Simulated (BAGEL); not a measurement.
**C4H4O (SMILES C#COC=C) at B3LYP/6-31G(d) (density fitting with qzvpp-jkfit, spherical functions)**

What is the energy change on altering one bond length of C4H4O at B3LYP/6-31G* (density fitting with qzvpp-jkfit, spherical functions)? 

The results are computed with BAGEL 1.2.2.

### Step 1. The molecule

The species is C4H4O (9 atoms), meant as a singlet with charge 0. SMILES: `C#COC=C`. The shape is that of a PBE0-D4/def2-TZVP optimisation. This is one conformer, not always the lowest.

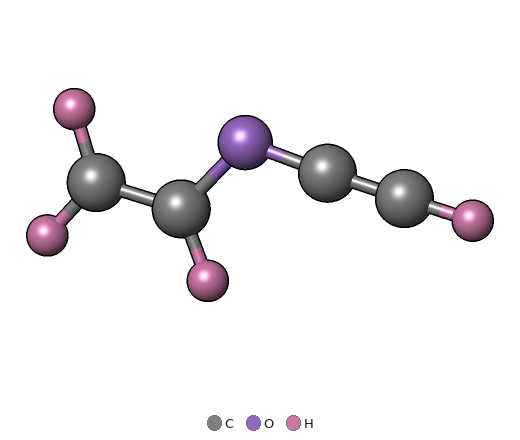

The structure, seen from a chosen angle (carbon grey, oxygen purple, hydrogen pink).

### Step 2. A single-point energy at B3LYP/6-31G(d) (density fitting with qzvpp-jkfit, spherical functions)

File input.json:

```json
{ "bagel" : [

{
  "title" : "molecule",
  "basis" : "6-31gs.json",
  "df_basis" : "qzvpp-jkfit",
  "angstrom" : true,
  "geometry" : [
    { "atom" : "C", "xyz" : [    1.514700,    2.174000,   -0.090400 ] },
    { "atom" : "C", "xyz" : [    0.605800,    1.410700,    0.070500 ] },
    { "atom" : "O", "xyz" : [   -0.403600,    0.621700,    0.260600 ] },
    { "atom" : "C", "xyz" : [   -0.232700,   -0.713300,   -0.056700 ] },
    { "atom" : "C", "xyz" : [   -1.219300,   -1.570600,    0.111800 ] },
    { "atom" : "H", "xyz" : [    2.317400,    2.855900,   -0.231000 ] },
    { "atom" : "H", "xyz" : [    0.752500,   -0.955300,   -0.438200 ] },
    { "atom" : "H", "xyz" : [   -2.181200,   -1.260000,    0.498700 ] },
    { "atom" : "H", "xyz" : [   -1.065200,   -2.609300,   -0.142200 ] }
  ]
},
{
  "title" : "ks",
  "xc_func" : "b3lyp"
},
{
  "title" : "print",
  "file" : "orbitals.molden",
  "orbitals" : true
}

]}
```

The basis set 6-31G* is read from a file made from the Basis Set Exchange's data (not shown).

On the command line:

```sh
$ BAGEL_NUM_THREADS=1 BAGEL input.json > input.out
```

Output:

```text
* using 1 threads per process

  ===============================================================
  ===============================================================

  *** Geometry ***

  { "atom" : "C", "xyz" : [      2.862368,      4.108265,     -0.170831 ] },
  { "atom" : "C", "xyz" : [      1.144796,      2.665837,      0.133226 ] },
  { "atom" : "O", "xyz" : [     -0.762693,      1.174843,      0.492463 ] },
  { "atom" : "C", "xyz" : [     -0.439739,     -1.347942,     -0.107147 ] },
  { "atom" : "C", "xyz" : [     -2.304143,     -2.968004,      0.211271 ] },
  { "atom" : "H", "xyz" : [      4.379251,      5.396869,     -0.436527 ] },
  { "atom" : "H", "xyz" : [      1.422019,     -1.805255,     -0.828078 ] },
  { "atom" : "H", "xyz" : [     -4.121871,     -2.381055,      0.942406 ] },
  { "atom" : "H", "xyz" : [     -2.012936,     -4.930862,     -0.268719 ] },

  Number of auxiliary basis functions:      449

  Since a DF basis is specified, we compute 2- and 3-index integrals:
    o Being stored without compression. Storage requirement is 0.022 GB

  Number of basis functions:       78
  Number of electrons      :       36

    * METHOD: MOLECULE                             0.17

  *** Kohn-Sham DFT ***

    * Removing 15943 points whose weight is below 1.00e-10
    * Grid points: 118211

  === Nuclear Repulsion ===
   144.0473498565

       - DIIS with orbital gradients will be used.

  === KS iteration (b3lyp / 6-31gs.json) ===
      0       -192.53499718          0.15658741           0.29
      1       -175.84550646          0.16503672           0.28
      2       -173.44791328          0.22502440           0.28
      3       -209.56507659          0.15967896           0.27
      4       -216.84669909          0.13971381           0.27
      5       -217.86433869          0.14178695           0.27
      6       -219.87159103          0.13903185           0.26
      7       -184.21441857          0.16195783           0.26
      8       -224.73824982          0.08015203           0.27
      9       -228.37960760          0.06139341           0.26
[... 16 lines of this table left out ...]
     26       -229.91738157          0.00000001           0.28
     27       -229.91738157          0.00000002           0.27
     28       -229.91738157          0.00000001           0.26
     29       -229.91738157          0.00000000           0.26
    * SCF iteration converged.

    * Permanent dipole moment:
           (   -0.164484,     0.480683,     0.149243) a.u.

    * METHOD: KS                                   8.58

    * METHOD: PRINT                                0.01

  ===============================================================
```

Run time: 9 s. Hardware: 1 thread of Arm Neoverse V2, shared host; peak memory 0.42 GiB.

### Step 3. The distorted shape

File dft.json:

```json
{ "bagel" : [

{
  "title" : "molecule",
  "basis" : "6-31gs.json",
  "df_basis" : "qzvpp-jkfit",
  "angstrom" : true,
  "geometry" : [
    { "atom" : "C", "xyz" : [    2.698638,    3.202776,   -0.292603 ] },
    { "atom" : "C", "xyz" : [    1.789738,    2.439476,   -0.131703 ] },
    { "atom" : "O", "xyz" : [    0.780338,    1.650476,    0.058397 ] },
    { "atom" : "C", "xyz" : [    0.951238,    0.315476,   -0.258903 ] },
    { "atom" : "C", "xyz" : [   -1.219300,   -1.570600,    0.111800 ] },
    { "atom" : "H", "xyz" : [    3.501338,    3.884676,   -0.433203 ] },
    { "atom" : "H", "xyz" : [    1.936438,    0.073476,   -0.640403 ] },
    { "atom" : "H", "xyz" : [   -2.181200,   -1.260000,    0.498700 ] },
    { "atom" : "H", "xyz" : [   -1.065200,   -2.609300,   -0.142200 ] }
  ]
},
{
  "title" : "ks",
  "xc_func" : "b3lyp"
},
{
  "title" : "print",
  "file" : "orbitals.molden",
  "orbitals" : true
}

]}
```

The basis set 6-31G* is read from a file made from the Basis Set Exchange's data (not shown).

On the command line:

```sh
$ BAGEL_NUM_THREADS=1 BAGEL dft.json > dft.out
```

Output:

```text
* using 1 threads per process

  ===============================================================
  ===============================================================

  *** Geometry ***

  { "atom" : "C", "xyz" : [      5.099687,      6.052369,     -0.552940 ] },
  { "atom" : "C", "xyz" : [      3.382115,      4.609942,     -0.248883 ] },
  { "atom" : "O", "xyz" : [      1.474625,      3.118948,      0.110354 ] },
  { "atom" : "C", "xyz" : [      1.797579,      0.596163,     -0.489256 ] },
  { "atom" : "C", "xyz" : [     -2.304143,     -2.968004,      0.211271 ] },
  { "atom" : "H", "xyz" : [      6.616570,      7.340974,     -0.818635 ] },
  { "atom" : "H", "xyz" : [      3.659337,      0.138850,     -1.210186 ] },
  { "atom" : "H", "xyz" : [     -4.121871,     -2.381055,      0.942406 ] },
  { "atom" : "H", "xyz" : [     -2.012936,     -4.930862,     -0.268719 ] },

  Number of auxiliary basis functions:      449

  Since a DF basis is specified, we compute 2- and 3-index integrals:
    o Being stored without compression. Storage requirement is 0.022 GB

  Number of basis functions:       78
  Number of electrons      :       36

    * METHOD: MOLECULE                             0.16

  *** Kohn-Sham DFT ***

    * Removing 13896 points whose weight is below 1.00e-10
    * Grid points: 120258

  === Nuclear Repulsion ===
   125.5054010485

       - DIIS with orbital gradients will be used.

  === KS iteration (b3lyp / 6-31gs.json) ===
      0       -179.34767901          0.16433472           0.29
      1       -117.14187910          0.11804058           0.28
      2       -141.45369591          0.22967263           0.28
      3       -198.87591047          0.13887027           0.28
      4       -205.67431615          0.13020836           0.28
      5       -208.94775766          0.11238264           0.28
      6       -211.50888141          0.10511113           0.29
      7        -97.33051495          0.09272475           0.28
      8       -205.23230438          0.12387165           0.28
      9       -203.89167194          0.12354432           0.28
[... 73 lines of this table left out ...]
     83       -229.59431943          0.00000002           0.28
     84       -229.59431943          0.00000002           0.27
     85       -229.59431943          0.00000001           0.29
     86       -229.59431943          0.00000000           0.28
    * SCF iteration converged.

    * Permanent dipole moment:
           (   -0.211936,     0.202333,     0.111395) a.u.

    * METHOD: KS                                  24.61

    * METHOD: PRINT                                0.01

  ===============================================================
```

It took 25 s on 1 thread of Arm Neoverse V2, shared host; peak memory 0.43 GiB.

### Step 4. Summary of results

Level: B3LYP/6-31G* (density fitting with qzvpp-jkfit, spherical functions).

```
                                                         quantity          value
                                        first shape: total energy  -229.91738 Eh
                                       first shape: dipole moment         1.35 D
                                         first shape: HOMO energy       -6.34 eV
                                         first shape: LUMO energy        0.37 eV
                                       first shape: HOMO–LUMO gap        6.71 eV
                                    distorted shape: total energy  -229.59432 Eh
                                   distorted shape: dipole moment         0.80 D
                                     distorted shape: HOMO energy       -4.16 eV
                                     distorted shape: LUMO energy       -2.67 eV
                                   distorted shape: HOMO–LUMO gap        1.49 eV
energy change with the C4–C5 bond stretched from 1.318 to 2.899 Å       8.791 eV
```

What this shows: One bond (distorted shape) is far stretched, which a spin-restricted single reference describes badly; a broken-symmetry solution may lie lower. With the C4–C5 bond stretched from 1.318 to 2.899 Å the energy rises by 8.79 eV (203 kcal/mol). The first shape isn't relaxed at this level, so the change isn't measured from a minimum. A restricted reference can't describe the breaking bond well at this length.
